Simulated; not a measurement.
# NH3 on Pd(100), bridge start, 2x2 cell: work function, bands and core levels, part 3 of 3

Wanted: core-level shifts and unfolded surface bands for NH3 on Pd(100), bridge start, 2x2 cell. Spin–orbit coupling is left out of the bands throughout.

DFT, PBE, plane-wave PAW, scalar-relativistic; PAW set soft_1.

So far, work function, upper face (eV): step 2 (the clean face) 5.08; step 3 (relaxation) 2.65.

## 4. Bands by layer (continued)

Peaks of A(k,E) at the labelled points: for each region the eleven nearest the zero at most, each over 6 % of that point's highest, less those above the energy where the solved bands run out; weight and spread sum the levels within three half widths or 0.3 eV, so near peaks share levels. Peaks of the spectral function, the first 40 of 131 rows:

| point | weight on | E (eV) | A (1/eV) | weight near the peak | rms spread of levels (eV) |
| --- | --- | --- | --- | --- | --- |
| M | total | -4.58 | 9.164 | 4.834 | 0.19 |
| M | total | -4.32 | 5.181 | 2.982 | 0.126 |
| M | total | -3.84 | 10.52 | 3.987 | 0.094 |
| M | total | -2.78 | 7.353 | 1.995 | 0.039 |
| M | total | -1.48 | 8.047 | 1.971 | 0.016 |
| M | total | -0.98 | 4.429 | 1.994 | 0.121 |
| M | total | -0.8 | 5.125 | 2.426 | 0.161 |
| M | total | -0.56 | 4.647 | 2.213 | 0.187 |
| M | total | -0.24 | 14.13 | 4.119 | 0.059 |
| M | total | 0.28 | 12.29 | 4.151 | 0.109 |
| M | total | 0.52 | 7.029 | 4.969 | 0.147 |
| M | top | -3.84 | 2.417 | 1.213 | 0.108 |
| M | top | -2.78 | 2.124 | 0.587 | 0.047 |
| M | top | -1.48 | 2.289 | 0.57 | 0.022 |
| M | top | -1.12 | 0.894 | 0.286 | 0.077 |
| M | top | -0.98 | 0.892 | 0.37 | 0.125 |
| M | top | -0.8 | 0.679 | 0.519 | 0.181 |
| M | top | -0.56 | 1.416 | 0.455 | 0.138 |
| M | top | -0.24 | 1.926 | 0.565 | 0.067 |
| M | top | 0.18 | 0.832 | 0.147 | 0.077 |
| M | top | 0.52 | 3.902 | 0.971 | 0.01 |
| M | top | 1.1 | 0.236 | 0.036 | 0 |
| M | middle | -4.84 | 5.367 | 2.555 | 0.128 |
| M | middle | -4.58 | 5.688 | 2.923 | 0.18 |
| M | middle | -4.32 | 2.361 | 1.719 | 0.118 |
| M | middle | -3.84 | 3.016 | 0.889 | 0.065 |
| M | middle | -2.78 | 2.53 | 0.684 | 0.035 |
| M | middle | -1.48 | 2 | 0.475 | 0.016 |
| M | middle | -0.98 | 2.092 | 0.911 | 0.112 |
| M | middle | -0.82 | 2.196 | 1.019 | 0.15 |
| M | middle | -0.24 | 6.178 | 1.754 | 0.055 |
| M | middle | 0.26 | 7.639 | 2.039 | 0.029 |
| M | bottom | -4.58 | 2.858 | 1.646 | 0.202 |
| M | bottom | -4.32 | 2.404 | 1.092 | 0.133 |
| M | bottom | -3.84 | 5.088 | 1.884 | 0.09 |
| M | bottom | -2.78 | 2.696 | 0.723 | 0.034 |
| M | bottom | -1.48 | 3.757 | 0.925 | 0.009 |
| M | bottom | -0.96 | 1.449 | 0.711 | 0.107 |
| M | bottom | -0.8 | 2.256 | 0.982 | 0.152 |
| M | bottom | -0.56 | 2.028 | 1.101 | 0.2 |

The DOS has structure finer than the step of the table below, so its rows give means over 2 eV, whole bins alone (the curve runs from -20.8 to 4.28 eV). Peaks (eV: height): total -9.1: 14.3, -3.9: 42.6, -2.4: 53.5, -0.2: 51.6; Pd 4d -3.9: 39.9, -2.4: 51.4, -0.2: 48.8; Pd 5p* 1.6: 6.18, 2.3: 7.49, 3.1: 7.61, 4.1: 9.76; N 2p -9.1: 9.46, -5.6: 4.05; H 1s -18.9: 2.35, -9.1: 4.40, 4.1: 0.586.

* holds the states left over by the projection beside any projected weight of its own. DOS against E, zero at the Fermi level; means over each step; values in states/eV/cell:

| E (eV) | total | Pd 4d | Pd 5p* | N 2p | H 1s | Pd 5s | N 2s |
| --- | --- | --- | --- | --- | --- | --- | --- |
| -18 | 0.809 | 0.00648 | 4.8e-4 | 0.0110 | 0.276 | 4.3e-4 | 0.503 |
| -16 | 0 | 0 | 0 | 0 | 0 | 0 | 0 |
| -14 | 0 | 0 | 0 | 0 | 0 | 0 | 0 |
| -12 | 0 | 0 | 0 | 0 | 0 | 0 | 0 |
| -10 | 1.73 | 0.0173 | 0.0369 | 1.14 | 0.532 | 1.3e-4 | 0 |
| -8 | 0.269 | 0.00271 | 0.00565 | 0.178 | 0.0828 | 1.8e-5 | 0 |
| -6 | 2.31 | 0.458 | 1.11 | 0.698 | 0.0114 | 0.00637 | 0.0233 |
| -4 | 31.0 | 28.7 | 2.13 | 0.0739 | 0.0198 | 0.135 | 0.00710 |
| -2 | 43.8 | 41.8 | 1.87 | 0.0644 | 0.0256 | 0.0217 | 0.00952 |
| 0 | 30.4 | 27.4 | 2.86 | 0.0730 | 0.0724 | 0.0152 | 0.0446 |
| 2 | 6.64 | 0.787 | 5.46 | 0.0287 | 0.274 | 0.00547 | 0.0832 |

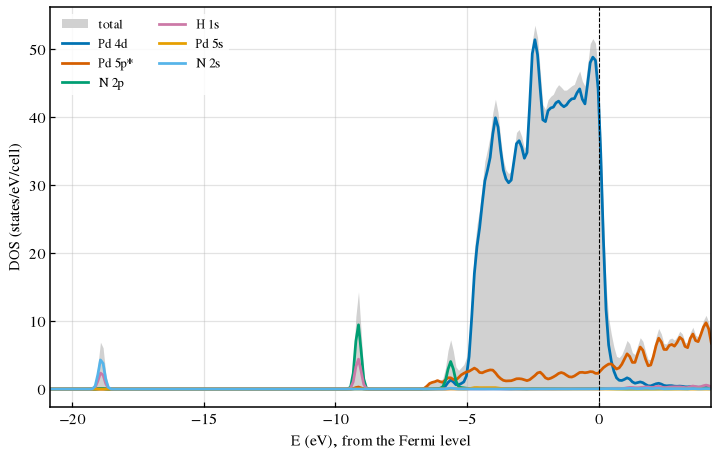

DOS, plotted against E.

This run's widths, added to any smearing of the DOS itself: Gaussian 0.1 eV, Lorentzian 0.1 eV plus 0.08 an eV of depth. Table of intensity by binding energy, zero at the Fermi level; values in % of the maximum within 13 eV:

| binding energy (eV) | 21.2 eV | 40.8 eV | 100 eV | 1486.7 eV | 5414.7 eV |
| --- | --- | --- | --- | --- | --- |
| 0 | 54.6 | 53.8 | 54.6 | 54.7 | 54.8 |
| 2 | 90.3 | 93.3 | 91.3 | 89.3 | 88.8 |
| 4 | 68.2 | 66.9 | 68.7 | 68.1 | 68.4 |
| 6 | 6.77 | 6.09 | 25.4 | 3.70 | 3.84 |
| 8 | 2.36 | 1.83 | 9.67 | 0.845 | 0.846 |
| 10 | 2.78 | 1.95 | 13.9 | 0.431 | 0.422 |
| 12 | - | 0.413 | 2.01 | 0.241 | 0.242 |
| 14 | - | 0.239 | 1.28 | 0.168 | 0.171 |
| 16 | - | 0.208 | 2.01 | 0.148 | 0.158 |
| 18 | - | 0.524 | 10.5 | 0.326 | 0.390 |
| 20 | - | 0.401 | 8.02 | 0.251 | 0.300 |

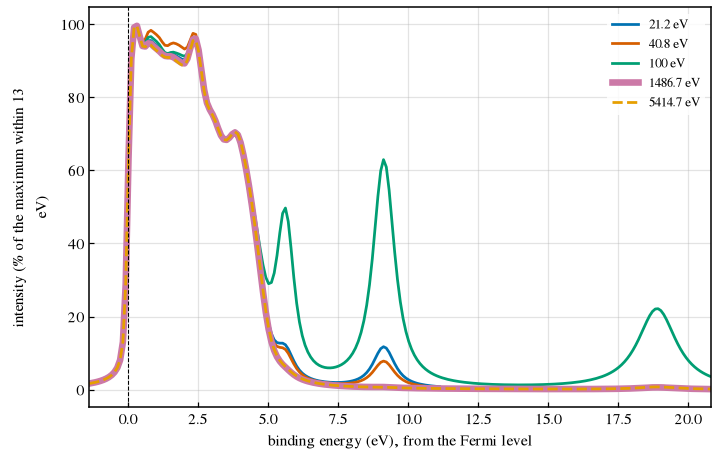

Intensity against binding energy.

Maxima picked by a test of local sharpness, so broad peaks and shoulders can be missing; peaks within 0.45 eV of a curve's cut are left out. Valence peaks, by row:

| photon energy (eV) | binding energy (eV) | height (% of the maximum within 13 eV) | main shell | its share (%) |
| --- | --- | --- | --- | --- |
| 21.2 | 9.15 | 11.76 | N 2p | 73.98 |
| 21.2 | 3.85 | 70.49 | Pd 4d | 99.01 |
| 21.2 | 2.4 | 96.88 | Pd 4d | 99.4 |
| 21.2 | 0.8 | 95.67 | Pd 4d | 99.31 |
| 21.2 | 0.3 | 100 | Pd 4d | 99.27 |
| 40.8 | 9.15 | 7.814 | N 2p | 83.32 |
| 40.8 | 3.8 | 69.81 | Pd 4d | 99.38 |
| 40.8 | 2.35 | 97.78 | Pd 4d | 99.62 |
| 40.8 | 1.6 | 94.88 | Pd 4d | 99.69 |
| 40.8 | 0.8 | 98.4 | Pd 4d | 99.61 |
| 40.8 | 0.3 | 100 | Pd 4d | 99.55 |
| 100 | 18.9 | 22.2 | N 2s | 93.17 |
| 100 | 9.15 | 63.07 | N 2p | 93.73 |
| 100 | 5.6 | 49.99 | N 2p | 83.26 |
| 100 | 3.85 | 70.8 | Pd 4d | 93.76 |
| 100 | 2.35 | 96.44 | Pd 4d | 96.2 |
| 100 | 1.6 | 92.39 | Pd 4d | 96.73 |
| 100 | 0.8 | 96.72 | Pd 4d | 95.84 |
| 100 | 0.3 | 100 | Pd 4d | 95.02 |
| 1487 | 3.85 | 70.41 | Pd 4d | 99.7 |
| 1487 | 2.4 | 96.41 | Pd 4d | 99.82 |
| 1487 | 0.75 | 94.9 | Pd 4d | 99.78 |
| 1487 | 0.3 | 100 | Pd 4d | 99.76 |
| 5415 | 3.85 | 70.57 | Pd 4d | 98.98 |
| 5415 | 2.4 | 96.04 | Pd 4d | 99.42 |
| 5415 | 0.75 | 94.61 | Pd 4d | 99.31 |
| 5415 | 0.3 | 100 | Pd 4d | 99.3 |

The planar mean, electrostatic potential oscillates, so the rows of the table below give means over windows of 2 Å about each position, cut where the curve ends. Its maxima inside the range that stand out by 2 % of the span (Å: eV): 1.8: 5.10, 8.4: -0.774, 10.5: -1.14, 12.5: -1.05, 14.4: -0.910, 16.7: 3.30. Its minima: 7.5: -15.2, 9.4: -15.2, 11.5: -15.3, 13.4: -15.4, 15.4: -15.2, 17.9: -1.22.

From the Fermi level. The planar mean, electrostatic potential by z; means over each step:

| z (Å) | planar mean, electrostatic potential (eV) |
| --- | --- |
| 0 | 4.08 |
| 2 | 5.02 |
| 4 | 5.08 |
| 6 | 2.60 |
| 8 | -8.17 |
| 10 | -8.46 |
| 12 | -8.49 |
| 14 | -8.44 |
| 16 | -5.36 |
| 18 | 0.994 |
| 20 | 2.62 |
| 22 | 2.65 |
| 24 | 2.83 |

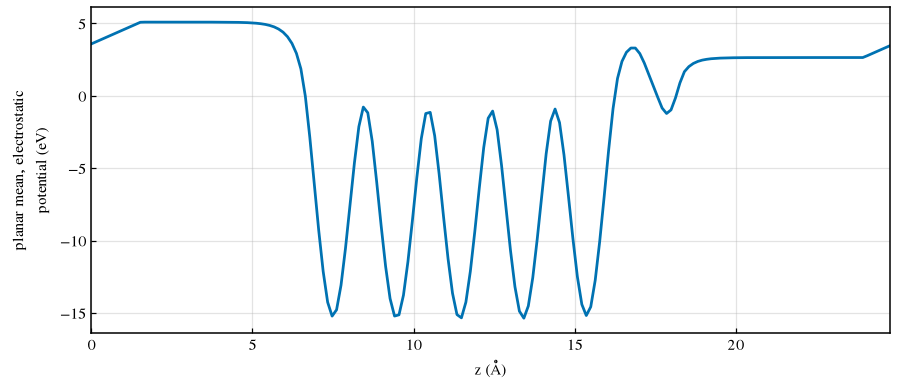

Planar mean, electrostatic potential against z.

The intensity has structure finer than the step of the table below, so its rows give means over 2 eV, whole bins alone (the curve runs from -20.8 to 1.38 eV). Peaks (eV: height): N K -9.1: 99.8, -5.6: 69.4; N K, E along x -9.1: 148; N K, E along y -9.1: 149; N K, E along z -5.6: 203; Pd L-beta2 -1.8: 100.0.

Shapes are the site's partial DOS without matrix elements, which overweights lines from ligand s bands. Intensity against emission energy less the core level's binding energy, zero at the Fermi level; means over each step; values in % of the unpolarised maximum:

| emission energy less the core level's binding energy (eV) | N K | N K, E along x | N K, E along y | N K, E along z | Pd L-beta2 |
| --- | --- | --- | --- | --- | --- |
| -18 | 0.605 | 0.378 | 0.376 | 1.06 | 1.06 |
| -16 | 0.540 | 0.633 | 0.632 | 0.354 | 1.40 |
| -14 | 0.981 | 1.28 | 1.28 | 0.374 | 1.93 |
| -12 | 2.86 | 4.00 | 3.98 | 0.591 | 2.86 |
| -10 | 37.9 | 56.4 | 56.1 | 1.34 | 4.70 |
| -8 | 26.5 | 37.2 | 37.7 | 4.75 | 9.22 |
| -6 | 32.5 | 3.44 | 3.27 | 90.9 | 25.4 |
| -4 | 8.45 | 1.42 | 1.39 | 22.6 | 70.0 |
| -2 | 4.44 | 0.972 | 0.987 | 11.3 | 97.4 |
| 0 | 3.07 | 0.498 | 0.469 | 7.99 | 64.5 |

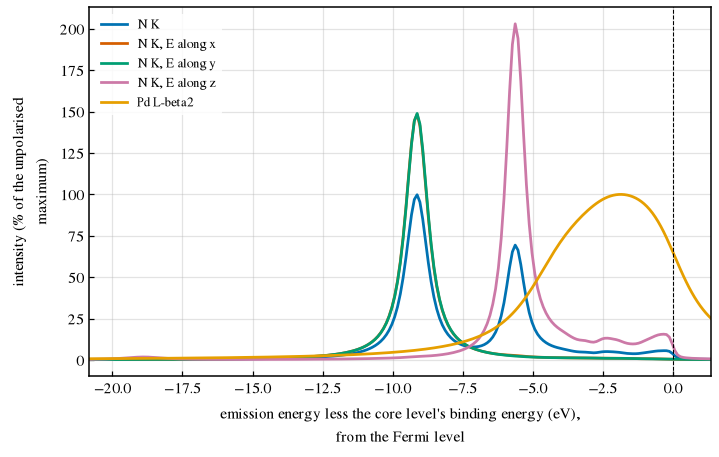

Intensity, plotted against emission energy less the core level's binding energy.

Window up to 4.3 eV. Shell moments, by row:

| element | shell | occupied states an atom | centre of occupied part (eV) | rms width of occupied part (eV) | centre up to the window's top (eV) | rms width up to the window's top (eV) |
| --- | --- | --- | --- | --- | --- | --- |
| H | 1s | 0.6926 | -11.8 | 5.287 | -6.67 | 8.155 |
| N | 2s | 1.349 | -17.68 | 4.194 | -14.14 | 8.483 |
| N | 2p | 4.44 | -7.53 | 2.423 | -7.035 | 3.238 |
| Pd | 5p* | 0.6327 | -3.116 | 1.92 | 0.6304 | 3.066 |
| Pd | 4d | 9.344 | -2.221 | 1.375 | -2.057 | 1.499 |

The broadened DOS, unweighted empty DOS by E, zero at the Fermi level; read off at these points:

| E (eV) | broadened DOS, unweighted empty DOS (states/eV/cell) |
| --- | --- |
| -0.750 | 0.0157 |
| -0.500 | 0.499 |
| -0.250 | 4.58 |
| 0.000 | 14.0 |
| 0.175 | 17.1 |
| 0.250 | 16.1 |
| 0.500 | 9.82 |
| 0.750 | 6.18 |
| 1.000 | 5.91 |
| 1.250 | 6.10 |
| 1.500 | 6.21 |
| 1.750 | 5.93 |
| 2.000 | 6.03 |
| 2.250 | 7.10 |
| 2.500 | 7.36 |
| 2.750 | 7.39 |
| 3.000 | 7.65 |
| 3.250 | 7.72 |
| 3.500 | 8.00 |

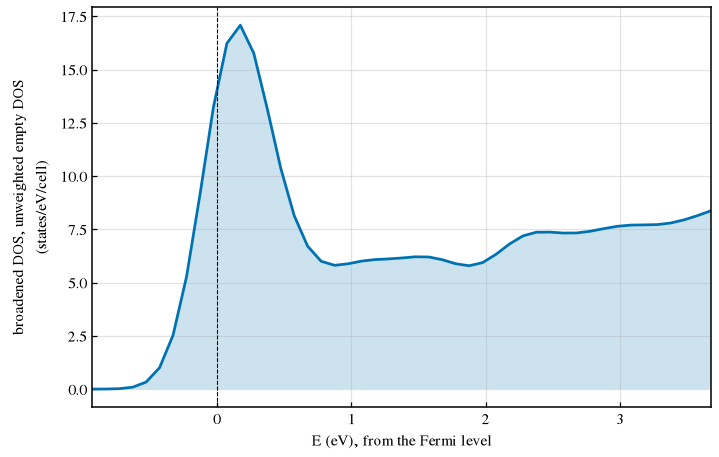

Broadened DOS, unweighted empty DOS against E.

Recipe: projected DOS times atomic cross section and asymmetry factor (unpolarised light, 54.7° from the beam), occupied states only, Fermi edge at 300 K, a Lorentzian width of 0.1 eV growing by 0.08 eV per eV of binding energy, and a resolution of 0.1 eV. Each atom is damped by exp[−depth/(λ cos θ)], θ = 0° from the normal, λ from the universal curve. Curves are cut 10 eV under the photon energy, above any shell that the free atom's threshold puts out of reach, or at the lower edge of the window: 11.2 eV at 21.2 eV, 20.9 eV at 40.8 eV, 20.9 eV at 100 eV, 20.9 eV at 1486.7 eV and 20.9 eV at 5414.7 eV. A star in tables and legends marks shells that hold the states left over by the projection (6.0 % of the filled ones), a stand-in for orbitals that the files don't project on. Matrix elements of the solid and inelastic losses aren't modelled, nor non-dipole terms, which matter above 3 keV.

How the area divides among the shells (%):

| shell | 21.2 eV | 40.8 eV | 100 eV | 1486.7 eV | 5414.7 eV |
| --- | --- | --- | --- | --- | --- |
| N 2s | 0.0 | 0.4 | 9.4 | 0.3 | 0.4 |
| N 2p | 4.6 | 3.4 | 22.7 | 0.1 | 0.0 |
| Pd 4d | 94.4 | 95.8 | 66.4 | 99.3 | 98.6 |

Regions along c: top from 14.4 to 22.0 Å, middle from 10.5 to 14.4 Å, bottom from 3.5 to 10.5 Å.

The largest force component on a free atom is 0.036 eV/Å, a little over the usual target of 0.03 eV/Å. At the Fermi level the DOS is 44.59 states/eV a cell, and on the broadened curves Pd 4d holds 94 % of the total there.

## 5. Maps in the surface zone

Analysers record intensity over the zone at fixed energy, so the same weights are taken on a square grid of wave vectors.

The input, input.yaml:

```yaml
crystal:
  lattice:
    - [5.5720014357, 0.0, 0.0]
    - [0.0, 5.5720014357, 0.0]
    - [0.0, 0.0, 24.91]
  atoms:
    - { symbol: H, position: [0.6579977279, 5.2683e-05, 0.721997034] }
    - { symbol: H, position: [0.397899353, 0.1501687417, 0.7194957832] }
    - { symbol: H, position: [0.3979653429, 0.8498233483, 0.7194992258] }
    - { symbol: "N", position: [0.4871874458, 1.20074e-05, 0.7071443568] }
    - { symbol: Pd, position: [0.0002415945, -1.91e-08, 0.6151996579] }
    - { symbol: Pd, position: [0.5014669696, -1.7319e-06, 0.6204764429] }
    - { symbol: Pd, position: [0.000298148, 0.4999997555, 0.6171523023] }
    - { symbol: Pd, position: [0.5000305599, 0.4999995971, 0.6152155987] }
    - { symbol: Pd, position: [0.2509132056, 0.2492135525, 0.5381386335] }
    - { symbol: Pd, position: [0.7491420589, 0.2490483685, 0.5381400138] }
    - { symbol: Pd, position: [0.2509132834, 0.7507862976, 0.5381386258] }
    - { symbol: Pd, position: [0.7491418591, 0.7509515978, 0.5381400138] }
    - { symbol: Pd, position: [0.0, 0.0, 0.459253312] }
    - { symbol: Pd, position: [0.5, 0.0, 0.459253312] }
    - { symbol: Pd, position: [0.0, 0.5, 0.459253312] }
    - { symbol: Pd, position: [0.5, 0.5, 0.459253312] }
    - { symbol: Pd, position: [0.25, 0.25, 0.380168607] }
    - { symbol: Pd, position: [0.75, 0.25, 0.380168607] }
    - { symbol: Pd, position: [0.25, 0.75, 0.380168607] }
    - { symbol: Pd, position: [0.75, 0.75, 0.380168607] }
    - { symbol: Pd, position: [0.0, 0.0, 0.301083902] }
    - { symbol: Pd, position: [0.5, 0.0, 0.301083902] }
    - { symbol: Pd, position: [0.0, 0.5, 0.301083902] }
    - { symbol: Pd, position: [0.5, 0.5, 0.301083902] }
kpoints:
  mp_grid: { grid: [8, 8, 1] }
scf:
  occupations: { method: fermi_dirac, width: 0.05 }
  n_extra_bands: 23
hamiltonian:
  xc: pbe
  pseudopotentials: { kind: paw, paw: { folder: soft_1 } }
output:
  forces: true
  write_potential: true
  volumetric_format: []
  eigenstates:
    kpoints:
      - [-0.2397626, -0.2397626, 0.0]
      - [-0.0847922, -0.2397626, 0.0]
      - [0.070178, -0.2397626, 0.0]
      - [0.2251484, -0.2397626, 0.0]
      - [0.3801188, -0.2397626, 0.0]
      - [-0.464911, -0.2397626, 0.0]
      # [... 137 more points ...]
      - [-0.1549704, 0.0, 0.0]
      - [0.0, 0.0, 0.0]
    e_range: [-3.0, 1.5]
    unfold:
      supercell_matrix: [[2, 0, 0], [0, 2, 0], [0, 0, 1]]
      layers:
        axis: 3
        edges: [0.140506, 0.422119, 0.422219, 0.576576, 0.576676, 0.882573]
efield:
  axis: 3
  dipole_correction: true
```

Command:

```
$ dft run input.yaml --threads 8 --pin off --max-ram 40960MiB --backend cuda --events-out ev --progress --plain --runs-dir out
```

Numbers of over 12 decimals in the logs are rounded to 6 here.

What it wrote:

```text
[...]
Crystal: 24 atoms, lattice volume = 773.386 Å³
Basis set: ecut = 420 eV, 15135 PW (Γ), exchange–correlation on 80×80×360 points (8 copies of the dense FFT grid, shifted against one another)
Bands: 207, of which v1, the nominal top of the filled ones, is band 184 counted from 1 (183 counted from 0)
Symmetry: 1 space group operations
[...]
k-points: 34 of 64 (time reversal used)
[...]
SCF iter   1: F=—  HF=-139907.063358 eV  |F-HF|=—  |Δ(HF+E_count)|=         —  Δρ=1.06e-1  dr2=1.19e2  ethr=3.10e-3  p=-0.000 e·Å  D=-2.76e-7 V/Å  ΔV_dip=0.00 eV  dr2_dipole=6.07e-2  V_vac-E_F(+/−)=2.64/2.64 eV  ⟨swp⟩=6.2  Hψ=24888  notcnv=0  defer=58
[...]
SCF iter   6: F=—  HF=-139885.608517 eV  |F-HF|=—  |Δ(HF+E_count)|=   1.20e-2  Δρ=1.08e-3  dr2=1.98e-2  ethr=5.70e-5  p=0.426 e·Å  D=9.96e-2 V/Å  ΔV_dip=-2.48 eV  dr2_dipole=8.93e-5  V_vac-E_F(+/−)=2.63/5.12 eV  ⟨swp⟩=2.3  Hψ=9799  notcnv=0  defer=325
[...]
SCF 1 converged in 15 iterations: F = -139885.611872 eV  dr2 = 3.26e-8
[...]
SCF converged after 15 iterations
[...]
```

It took 20 s on 1 × NVIDIA GB200 with 8 threads of Arm Neoverse V2, shared host; peak memory 9 GiB.

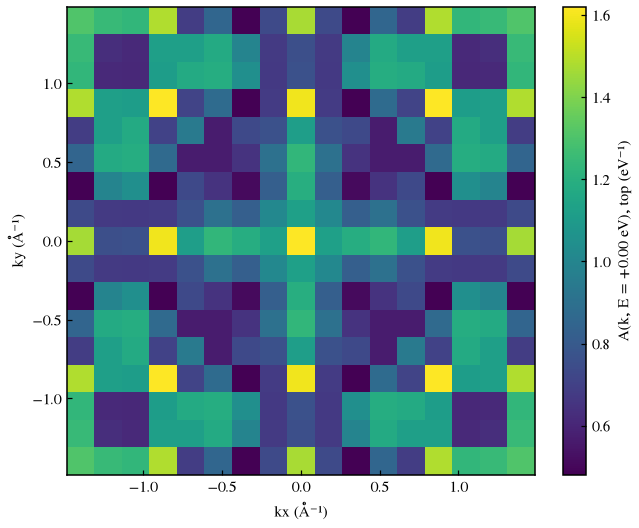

A(k, E = +0.00 eV), top over kx and ky. Zero: Fermi level; centre [0, 0, 0]; axes [1, 0, 0], [0, 1, 0].

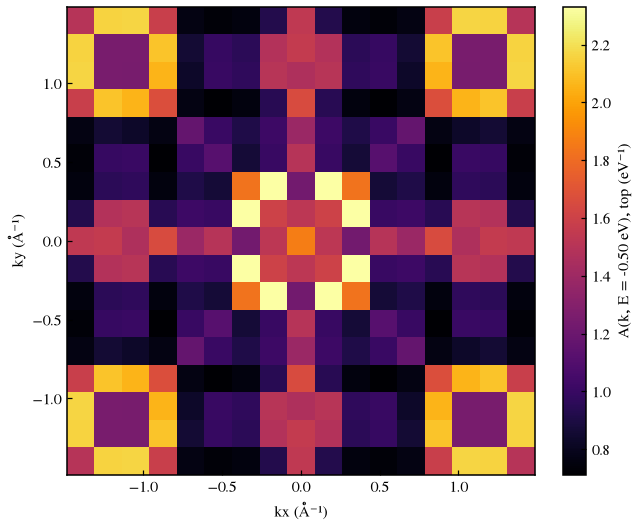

A(k, E = -0.50 eV), top over kx and ky. Zero: Fermi level; centre [0, 0, 0]; axes [1, 0, 0], [0, 1, 0].

Levels are drawn here with a half width of 0.1 eV, so heights of A(k,E) don't compare between steps with other widths.

In the map at +0.00 eV the intensity peaks 0.00 Å⁻¹ from the map's centre (the map runs past the first zone), and 93 % of the points pass 30 % of that peak; the grid step of 0.17 Å⁻¹ is coarse against sharp contours.

## 6. Outcome

```
work function                                                                 : 2.65 eV (other face 5.09 eV)
change from the clean face                                                    : -2.43 eV
Pd 4d centre of the filled part above −10 eV, from the plotted curve, layer 1 : -2.04 eV
Pd 4d centre of the filled part above −10 eV, from the plotted curve, layer 3 : -2.51 eV
```

In words: The Fermi level of NH3 on Pd(100), bridge start, 2x2 cell lies 2.65 eV (other face 5.09 eV) below the vacuum, a change of -2.43 eV from the clean face. Only the strongest levels a point were stored, too few to count surface states. The group slid 1.3 Å sideways from its starting site. After relaxation N4 stands 2.25 Å above the top layer, bonded to 1 Pd atom at 2.16 Å. The bare lower face differs from the lower face of the clean 1×1 slab by 0.01 eV, a measure of the error from mesh and slab. A full set of core levels wasn't obtained in this session. At 21.2 eV the valence spectrum has its highest listed peaks within 10.8 eV at 0.3 eV (Pd 4d), 0.8 eV (Pd 4d), 2.4 eV (Pd 4d) and 3.9 eV (Pd 4d). At 1486.7 eV the valence spectrum has its highest listed peaks within 13 eV at 0.3 eV (Pd 4d), 0.8 eV (Pd 4d), 2.4 eV (Pd 4d) and 3.9 eV (Pd 4d). The shell named is the one with most of the intensity, cross sections included, not always the one with most states there. The run has no spin polarisation and ends without a clear gap; magnetic or distorted states weren't searched for. Spin–orbit coupling is left out, which matters for the heavy atoms here. The slab's own atoms span 8.0 Å, so bulk bands appear as a few quantum-well levels, and states of the two faces can mix.

[Logs are printed without paths, hosts, clocks, repeated set-up lines and the standing remarks that a program may print on its own settings, such as how far it seeks lower states.]

[Hosts, paths, dates, database ids (printed as entryN), source tags and the programs' standing remarks are cut or masked in the printed files.]

[Maps of the electrostatic potential energy from the program leave out the sawtooth potential of an applied field or a dipole correction, so their vacuum need not be flat; work functions include it.]
